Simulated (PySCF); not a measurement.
## Run report: GeNH2F2, saddle-point search (part 1 of 4)

- system: GeNH2F2, multiplicity 2, SMILES [NH2][Ge]([F])[F]
- method: APF/pcseg-0, UKS (PySCF 2.14.0)

Figures and captions count atoms from 1; the log counts them from 0 in places.

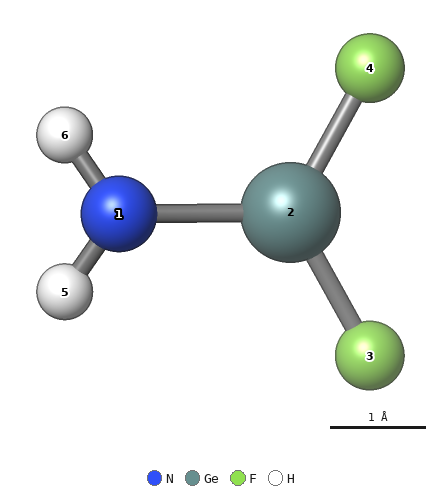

Figure 1. The starting structure (ball-and-stick view, seen on its broad side; atoms are numbered from 1 in the order of the input). Sticks mark near contacts. Bond lengths as drawn: F–Ge 1.74 Å, Ge–N 1.84 Å and H–N 1.01 Å.

Input (run.py):
```python
from pyscf import gto, dft
from pyscf.geomopt.geometric_solver import kernel as optimise

mol = gto.M(
    atom='''
N   -0.771564   0.868984   0.098998
Ge  -0.063300  -0.777400   0.494800
F    1.122573  -0.910306   1.756221
F   -0.593471  -2.167752  -0.399977
H   -0.680364   1.658884   0.727198
H   -1.617864   0.973884  -0.448302
''',
    max_memory=1860,
    verbose=3,
    basis='pcseg-0',
    spin=1,
)

myscf = dft.UKS(mol, xc='apf')
myscf = myscf.density_fit(auxbasis='def2-universal-jkfit')
myscf.max_cycle = 100
converged, mol_eq = optimise(myscf, maxsteps=60, transition=True, hessian=True)
print('converged:', converged)
print(mol_eq.tostring())

myscf.reset(mol_eq)
mol = mol_eq
myscf.kernel()
if not myscf.converged:
    myscf = myscf.newton().run(myscf.mo_coeff, myscf.mo_occ)
e_tot = myscf.e_tot
print('Final energy', e_tot)
```

Launched with:
```bash
OMP_NUM_THREADS=1 python run.py
```

Log:
```
WARN: HOMO -0.160590514187162 >= LUMO -0.160590514187162

converged SCF energy = -2329.02341940034  <S^2> = 0.75406639  2S+1 = 2.0040623

#|     Arguments passed to driver run_optimizer():      |#
customengine              <pyscf.geomopt.geometric_solver.PySCFEngine object>
maxiter                   60
transition                True
----------------------------------------------------------
 Transition state optimization requested.
Custom engine selected.
Requested bond order-based connectivity but it is not available in the current engine
Bonds will be generated from interatomic distances less than 1.20 times sum of covalent radii
18 internal coordinates being used (instead of 18 Cartesians)
Internal coordinate system (atoms numbered from 1):
Distance 1-2
Distance 1-5
Distance 1-6
Distance 2-3
Distance 2-4
Angle 2-1-6
Angle 5-1-6
Angle 1-2-4
Angle 3-2-4
Out-of-Plane 1-2-5-6
Out-of-Plane 2-1-3-4
Dihedral 5-1-2-3
Dihedral 5-1-2-4
Dihedral 6-1-2-3
Dihedral 6-1-2-4
Translation-X 1-6
Translation-Y 1-6
Translation-Z 1-6
Rotation-A 1-6
Rotation-B 1-6
Rotation-C 1-6
<class 'geometric.internal.Distance'> : 5
<class 'geometric.internal.Angle'> : 4
<class 'geometric.internal.OutOfPlane'> : 2
<class 'geometric.internal.Dihedral'> : 4
<class 'geometric.internal.TranslationX'> : 1
<class 'geometric.internal.TranslationY'> : 1
<class 'geometric.internal.TranslationZ'> : 1
<class 'geometric.internal.RotationA'> : 1
<class 'geometric.internal.RotationB'> : 1
<class 'geometric.internal.RotationC'> : 1
> ===== Optimization Info: ====
> Job type: Transition state optimization
> Maximum number of optimization cycles: 60
> Initial / maximum trust radius (Angstrom): 0.010 / 0.030
> Convergence Criteria:
> Will converge when all 5 criteria are reached:
>  |Delta-E| < 1.00e-06
>  RMS-Grad  < 3.00e-04
>  Max-Grad  < 4.50e-04
>  RMS-Disp  < 1.20e-03
>  Max-Disp  < 1.80e-03
> === End Optimization Info ===

Geometry optimization cycle 1
Cartesian coordinates (Angstrom)
 Atom        New coordinates             dX        dY        dZ
   N  -0.771564   0.868984   0.098998    0.000000  0.000000  0.000000
  Ge  -0.063300  -0.777400   0.494800    0.000000  0.000000  0.000000
   F   1.122573  -0.910306   1.756221    0.000000  0.000000  0.000000
   F  -0.593471  -2.167752  -0.399977    0.000000  0.000000  0.000000
   H  -0.680364   1.658884   0.727198    0.000000  0.000000 -0.000000
   H  -1.617864   0.973884  -0.448302    0.000000  0.000000  0.000000

WARN: Mole.unit (angstrom) is changed to Bohr

converged SCF energy = -2329.02341940066  <S^2> = 0.75406744  2S+1 = 2.0040633
--------------- DFUKS_Scanner gradients ---------------
         x                y                z
0 N     0.0051128338     0.0063420090    -0.0078460978
1 Ge     0.0051284253    -0.0257344535     0.0108623986
2 F    -0.0237877922     0.0000559977    -0.0282895653
3 F     0.0142604280     0.0279435580     0.0195415774
4 H    -0.0094018646    -0.0109189520    -0.0084699675
5 H     0.0086616041     0.0022714051     0.0141756531
----------------------------------------------
cycle 1: E = -2329.0234194  dE = -2329.02  norm(grad) = 0.065017
>> Using Hessian data provided via params...
>> Initial Cartesian Hessian Eigenvalues
Hessian Eigenvalues:  -4.847e-01 -3.513e-02 -2.840e-02 -1.763e-02 -1.154e-02 -1.001e-02 -9.538e-03
-3.477e-03 -1.265e-03 -1.062e-03  2.151e-02  2.666e-02    .....    7.537e-01  8.996e-01  1.124e+00

== Summary of harmonic free energy analysis ==
Note: Rotational symmetry is set to 1 regardless of true symmetry
4 Imaginary Frequencies (cm^-1): 532.690i 332.186i 156.622i 135.611i
Note: Free energy does not include contribution from imaginary mode(s)

Free energy contributions calculated at @ 300.00 K:
Zero-point vibrational energy:                                   17.0329 kcal/mol
H   (Trans + Rot + Vib = Tot):   1.4904 +   0.8942 +   0.5255 =   2.9102 kcal/mol
S   (Trans + Rot + Vib = Tot):  40.4791 +  25.6262 +   2.3974 =  68.5027 cal/mol/K
TS  (Trans + Rot + Vib = Tot):  12.1437 +   7.6879 +   0.7192 =  20.5508 kcal/mol

Ground State Electronic Energy    : E0                        = -2329.02341940 au (  -1461484.2610 kcal/mol)
Free Energy Correction (Harmonic) : ZPVE + [H-TS]_T,R,V       =    -0.00096857 au (        -0.6078 kcal/mol)
Gibbs Free Energy (Harmonic)      : E0 + ZPVE + [H-TS]_T,R,V  = -2329.02438797 au (  -1461484.8688 kcal/mol)

Step    0 : Gradient = 2.654e-02/3.696e-02 (rms/max) Energy = -2329.0234194007
Hessian Eigenvalues:  -2.874e-01 -2.472e-01 -1.127e-01 -8.175e-02 -4.789e-03 -1.133e-03  2.332e-04
 1.056e-03  4.578e-03  7.382e-03  1.513e-02  8.019e-02    .....    3.229e-01  4.701e-01  4.751e-01

Geometry optimization cycle 2
Cartesian coordinates (Angstrom)
 Atom        New coordinates             dX        dY        dZ
   N  -0.773138   0.868196   0.100751   -0.001574 -0.000788  0.001753
  Ge  -0.069132  -0.781227   0.495665   -0.005832 -0.003827  0.000865
   F   1.127458  -0.899795   1.766865    0.004885  0.010511  0.010644
   F  -0.602194  -2.180428  -0.409904   -0.008723 -0.012676 -0.009927
   H  -0.675594   1.659588   0.733655    0.004770  0.000704  0.006457
   H  -1.621507   0.975509  -0.451617   -0.003643  0.001625 -0.003315
converged SCF energy = -2329.02549172546  <S^2> = 0.7541626  2S+1 = 2.0041583
--------------- DFUKS_Scanner gradients ---------------
         x                y                z
0 N     0.0068211631     0.0043125195    -0.0078755416
1 Ge     0.0039350372    -0.0195756775     0.0077462327
2 F    -0.0188520610    -0.0010051610    -0.0220423637
3 F     0.0115269511     0.0216825657     0.0162523138
4 H    -0.0084642295    -0.0076837102    -0.0055258566
5 H     0.0050093778     0.0022089444     0.0114234149
----------------------------------------------
cycle 2: E = -2329.02549173  dE = -0.00207232  norm(grad) = 0.0511561
Step    1 : Displace = 1.079e-02/1.761e-02 (rms/max) Trust = 1.000e-02 (=) Grad = 2.088e-02/2.945e-02 (rms/max) E (change) = -2329.0254917255 (-2.072e-03) Quality = 0.997
Hessian Eigenvalues:  -2.785e-01 -2.389e-01 -1.122e-01 -8.171e-02 -4.501e-03 -1.708e-03  2.343e-04
 1.129e-03  4.622e-03  7.433e-03  1.526e-02  8.010e-02    .....    3.114e-01  4.695e-01  4.746e-01

Geometry optimization cycle 3
Cartesian coordinates (Angstrom)
 Atom        New coordinates             dX        dY        dZ
   N  -0.774337   0.866856   0.104770   -0.001200 -0.001340  0.004019
  Ge  -0.074554  -0.784398   0.500300   -0.005422 -0.003172  0.004635
   F   1.136750  -0.882482   1.782551    0.009291  0.017313  0.015685
   F  -0.613508  -2.191186  -0.423797   -0.011314 -0.010758 -0.013892
   H  -0.668990   1.660837   0.740755    0.006604  0.001249  0.007100
   H  -1.623544   0.974822  -0.455228   -0.002037 -0.000687 -0.003611
converged SCF energy = -2329.02753905162  <S^2> = 0.75429243  2S+1 = 2.0042878
--------------- DFUKS_Scanner gradients ---------------
         x                y                z
0 N     0.0082071867     0.0025957408    -0.0076477933
1 Ge     0.0030756191    -0.0121768310     0.0038815727
2 F    -0.0133458644    -0.0021650566    -0.0147233928
3 F     0.0081636873     0.0141116051     0.0124671514
4 H    -0.0073330782    -0.0044707766    -0.0024369408
5 H     0.0012136477     0.0020137898     0.0084483868
----------------------------------------------
cycle 3: E = -2329.02753905  dE = -0.00204733  norm(grad) = 0.0358159
Step    2 : Displace = 1.426e-02/2.303e-02 (rms/max) Trust = 1.414e-02 (+) Grad = 1.462e-02/2.052e-02 (rms/max) E (change) = -2329.0275390516 (-2.047e-03) Quality = 0.995
Hessian Eigenvalues:  -2.763e-01 -2.464e-01 -1.120e-01 -8.159e-02 -3.754e-03 -1.336e-03  2.993e-04
 1.171e-03  4.646e-03  7.450e-03  1.554e-02  8.039e-02    .....    2.991e-01  4.689e-01  4.747e-01

Geometry optimization cycle 4
Cartesian coordinates (Angstrom)
 Atom        New coordinates             dX        dY        dZ
   N  -0.774045   0.861642   0.109033    0.000292 -0.005215  0.004263
  Ge  -0.082820  -0.793809   0.496869   -0.008266 -0.009411 -0.003431
   F   1.138791  -0.853095   1.790845    0.002042  0.029387  0.008294
   F  -0.626691  -2.206427  -0.443768   -0.013183 -0.015241 -0.019972
   H  -0.657935   1.654771   0.749115    0.011054 -0.006066  0.008360
   H  -1.621894   0.975008  -0.457048    0.001651  0.000186 -0.001819
converged SCF energy = -2329.02893742982  <S^2> = 0.75440305  2S+1 = 2.0043982
--------------- DFUKS_Scanner gradients ---------------
         x                y                z
0 N     0.0088258628     0.0020486953    -0.0073951619
1 Ge     0.0016969071    -0.0072617528     0.0003418361
2 F    -0.0088178440    -0.0029456158    -0.0089014533
3 F     0.0058446639     0.0086826836     0.0098189763
4 H    -0.0064643288    -0.0022968834    -0.0003272236
5 H    -0.0010875791     0.0016598625     0.0064931272
----------------------------------------------
cycle 4: E = -2329.02893743  dE = -0.00139838  norm(grad) = 0.02564
Step    3 : Displace = 1.903e-02/3.263e-02 (rms/max) Trust = 2.000e-02 (+) Grad = 1.047e-02/1.435e-02 (rms/max) E (change) = -2329.0289374298 (-1.398e-03) Quality = 0.989
Hessian Eigenvalues:  -2.802e-01 -2.185e-01 -1.111e-01 -8.000e-02 -3.057e-03 -1.468e-03  2.835e-04
 1.405e-03  5.923e-03  1.087e-02  1.635e-02  8.075e-02    .....    3.026e-01  4.691e-01  4.745e-01

Geometry optimization cycle 5
Cartesian coordinates (Angstrom)
 Atom        New coordinates             dX        dY        dZ
   N  -0.767774   0.856059   0.116425    0.006271 -0.005583  0.007392
  Ge  -0.065020  -0.790259   0.502852    0.017800  0.003550  0.005984
   F   1.161676  -0.819479   1.812614    0.022884  0.033616  0.021769
   F  -0.639034  -2.193135  -0.465889   -0.012343  0.013292 -0.022121
   H  -0.647045   1.654491   0.751483    0.010891 -0.000281  0.002368
   H  -1.613040   0.960324  -0.459385    0.008853 -0.014684 -0.002338
converged SCF energy = -2329.03025770498  <S^2> = 0.75451188  2S+1 = 2.0045068
--------------- DFUKS_Scanner gradients ---------------
         x                y                z
0 N     0.0097525411     0.0021142211    -0.0075059860
1 Ge    -0.0014068211    -0.0014194581     0.0012426391
2 F    -0.0042824832    -0.0034558603    -0.0050889670
3 F     0.0042771830     0.0026920185     0.0056547852
4 H    -0.0053971195    -0.0011285505     0.0011677640
5 H    -0.0029619788     0.0010904416     0.0045781000
----------------------------------------------
cycle 5: E = -2329.0302577  dE = -0.00132028  norm(grad) = 0.0183806
Step    4 : Displace = 2.261e-02/3.833e-02 (rms/max) Trust = 2.828e-02 (+) Grad = 7.504e-03/1.249e-02 (rms/max) E (change) = -2329.0302577050 (-1.320e-03) Quality = 0.896
Hessian Eigenvalues:  -2.805e-01 -1.349e-01 -1.095e-01 -7.127e-02 -3.595e-03 -5.698e-04  3.048e-04
 1.113e-03  5.493e-03  8.684e-03  1.719e-02  8.038e-02    .....    3.010e-01  4.696e-01  4.749e-01

Geometry optimization cycle 6
Cartesian coordinates (Angstrom)
 Atom        New coordinates             dX        dY        dZ
   N  -0.764941   0.840050   0.124643    0.002833 -0.016009  0.008219
  Ge  -0.077113  -0.812162   0.492191   -0.012093 -0.021903 -0.010662
   F   1.148276  -0.766749   1.811553   -0.013399  0.052730 -0.001061
   F  -0.659761  -2.209684  -0.493711   -0.020727 -0.016549 -0.027822
   H  -0.628626   1.634057   0.762506    0.018419 -0.020433  0.011023
   H  -1.604089   0.957768  -0.456224    0.008951 -0.002556  0.003162
converged SCF energy = -2329.03120346131  <S^2> = 0.75456373  2S+1 = 2.0045585
--------------- DFUKS_Scanner gradients ---------------
         x                y                z
0 N     0.0095949114     0.0029549699    -0.0066337349
1 Ge    -0.0029605568    -0.0006627712    -0.0023494937
2 F    -0.0022455379    -0.0033019153    -0.0022072252
3 F     0.0036747307     0.0007825687     0.0053176563
4 H    -0.0051388952    -0.0003938946     0.0016216568
5 H    -0.0029613277     0.0005830347     0.0042777796
----------------------------------------------
cycle 6: E = -2329.03120346  dE = -0.000945756  norm(grad) = 0.0167134
Step    5 : Displace = 3.233e-02/6.001e-02 (rms/max) Trust = 3.000e-02 (+) Grad = 6.823e-03/1.203e-02 (rms/max) E (change) = -2329.0312034613 (-9.458e-04) Quality = 0.865
Hessian Eigenvalues:  -2.793e-01 -1.098e-01 -8.399e-02 -3.243e-02 -1.830e-02 -1.376e-03  1.352e-04
 1.238e-03  6.181e-03  1.490e-02  5.673e-02  8.412e-02    .....    3.092e-01  4.696e-01  4.752e-01

Geometry optimization cycle 7
Cartesian coordinates (Angstrom)
 Atom        New coordinates             dX        dY        dZ
   N  -0.761010   0.822029   0.131001    0.003931 -0.018021  0.006358
  Ge  -0.063457  -0.820602   0.490602    0.013656 -0.008440 -0.001588
   F   1.152691  -0.727269   1.823903    0.004414  0.039480  0.012350
   F  -0.687192  -2.190987  -0.521493   -0.027431  0.018697 -0.027782
   H  -0.615378   1.616463   0.765261    0.013248 -0.017594  0.002755
   H  -1.594752   0.940151  -0.457027    0.009337 -0.017617 -0.000803
converged SCF energy = -2329.03236558508  <S^2> = 0.7546127  2S+1 = 2.0046074
--------------- DFUKS_Scanner gradients ---------------
         x                y                z
0 N     0.0098550007     0.0033981579    -0.0067287991
1 Ge    -0.0057790350     0.0017463893    -0.0003157702
2 F    -0.0002740050    -0.0033885440    -0.0017218014
3 F     0.0037936505    -0.0014675757     0.0032212798
4 H    -0.0045184446    -0.0004823560     0.0018500994
5 H    -0.0031362368     0.0002002604     0.0036767218
----------------------------------------------
cycle 7: E = -2329.03236559  dE = -0.00116212  norm(grad) = 0.0167153
Step    6 : Displace = 2.904e-02/4.390e-02 (rms/max) Trust = 3.000e-02 (=) Grad = 6.824e-03/1.241e-02 (rms/max) E (change) = -2329.0323655851 (-1.162e-03) Quality = 0.976
Hessian Eigenvalues:  -2.783e-01 -1.070e-01 -8.310e-02 -2.728e-02 -9.584e-03 -1.432e-03  1.238e-04
 1.250e-03  6.166e-03  1.694e-02  5.667e-02  8.334e-02    .....    3.097e-01  4.696e-01  4.753e-01

Geometry optimization cycle 8
Cartesian coordinates (Angstrom)
 Atom        New coordinates             dX        dY        dZ
   N  -0.757943   0.801651   0.141402    0.003066 -0.020378  0.010400
  Ge  -0.055184  -0.833704   0.493893    0.008272 -0.013102  0.003291
   F   1.147438  -0.682801   1.838293   -0.005253  0.044468  0.014389
   F  -0.717769  -2.172601  -0.542109   -0.030577  0.018385 -0.020616
   H  -0.603480   1.597158   0.770934    0.011898 -0.019305  0.005673
   H  -1.585341   0.921948  -0.453737    0.009412 -0.018203  0.003290
converged SCF energy = -2329.03358364694  <S^2> = 0.75464678  2S+1 = 2.0046414
--------------- DFUKS_Scanner gradients ---------------
         x                y                z
0 N     0.0098821446     0.0037955550    -0.0064995453
1 Ge    -0.0075978290     0.0027290452     0.0007159852
2 F     0.0008343083    -0.0033704282    -0.0016027998
3 F     0.0040515251    -0.0026102593     0.0021215143
4 H    -0.0042098772    -0.0004998182     0.0017990472
5 H    -0.0029772752    -0.0000325812     0.0034330761
----------------------------------------------
cycle 8: E = -2329.03358365  dE = -0.00121806  norm(grad) = 0.0174416
Step    7 : Displace = 3.058e-02/4.710e-02 (rms/max) Trust = 3.000e-02 (=) Grad = 7.120e-03/1.242e-02 (rms/max) E (change) = -2329.0335836469 (-1.218e-03) Quality = 0.998
Hessian Eigenvalues:  -2.780e-01 -1.044e-01 -7.866e-02 -2.729e-02 -9.777e-03 -1.432e-03  1.245e-04
 1.242e-03  6.168e-03  1.697e-02  5.659e-02  8.328e-02    .....    3.097e-01  4.696e-01  4.753e-01

Geometry optimization cycle 9
Cartesian coordinates (Angstrom)
 Atom        New coordinates             dX        dY        dZ
   N  -0.756831   0.781882   0.151740    0.001113 -0.019769  0.010339
  Ge  -0.050268  -0.845111   0.503513    0.004916 -0.011408  0.009620
   F   1.142343  -0.638497   1.852545   -0.005095  0.044304  0.014253
   F  -0.749171  -2.144969  -0.560970   -0.031402  0.027633 -0.018861
   H  -0.593232   1.579033   0.775467    0.010248 -0.018125  0.004533
   H  -1.576918   0.903708  -0.451729    0.008423 -0.018239  0.002008
converged SCF energy = -2329.03482797075  <S^2> = 0.75467708  2S+1 = 2.0046716
--------------- DFUKS_Scanner gradients ---------------
         x                y                z
0 N     0.0094144748     0.0036410272    -0.0061486814
1 Ge    -0.0077314686     0.0040909423     0.0007295367
2 F     0.0012236831    -0.0034816383    -0.0012492286
3 F     0.0037957581    -0.0034059596     0.0016281258
4 H    -0.0038703317    -0.0006694681     0.0017914532
5 H    -0.0028100117    -0.0001694107     0.0032215153
----------------------------------------------
cycle 9: E = -2329.03482797  dE = -0.00124432  norm(grad) = 0.0172487
Step    8 : Displace = 3.106e-02/4.642e-02 (rms/max) Trust = 3.000e-02 (=) Grad = 7.042e-03/1.182e-02 (rms/max) E (change) = -2329.0348279708 (-1.244e-03) Quality = 0.981
Hessian Eigenvalues:  -2.714e-01 -1.044e-01 -7.693e-02 -2.726e-02 -3.900e-03 -1.428e-03  1.254e-04
 1.224e-03  6.167e-03  1.696e-02  5.668e-02  8.316e-02    .....    3.101e-01  4.697e-01  4.753e-01

Geometry optimization cycle 10
Cartesian coordinates (Angstrom)
 Atom        New coordinates             dX        dY        dZ
   N  -0.754053   0.761308   0.162692    0.002778 -0.020573  0.010951
  Ge  -0.048665  -0.861064   0.516073    0.001603 -0.015952  0.012560
   F   1.137917  -0.597753   1.862010   -0.004425  0.040744  0.009465
   F  -0.774040  -2.121218  -0.578291   -0.024869  0.023751 -0.017321
   H  -0.581849   1.561120   0.779687    0.011384 -0.017913  0.004221
   H  -1.566656   0.885545  -0.449226    0.010262 -0.018163  0.002502
converged SCF energy = -2329.0359397811  <S^2> = 0.75470403  2S+1 = 2.0046985
--------------- DFUKS_Scanner gradients ---------------
         x                y                z
0 N     0.0087705468     0.0035388102    -0.0054911929
1 Ge    -0.0064302271     0.0045177322    -0.0004980308
2 F     0.0009139795    -0.0035013361    -0.0006439175
3 F     0.0031745554    -0.0038287658     0.0018088903
4 H    -0.0037225479    -0.0005757962     0.0017431723
5 H    -0.0026934277    -0.0001741608     0.0030619124
```

Time and hardware: the PySCF run behind this (6 atoms in its input) took 6.1 min of wall time on one thread of Intel Xeon Platinum 8375C (Ice Lake). The host was shared with other jobs.
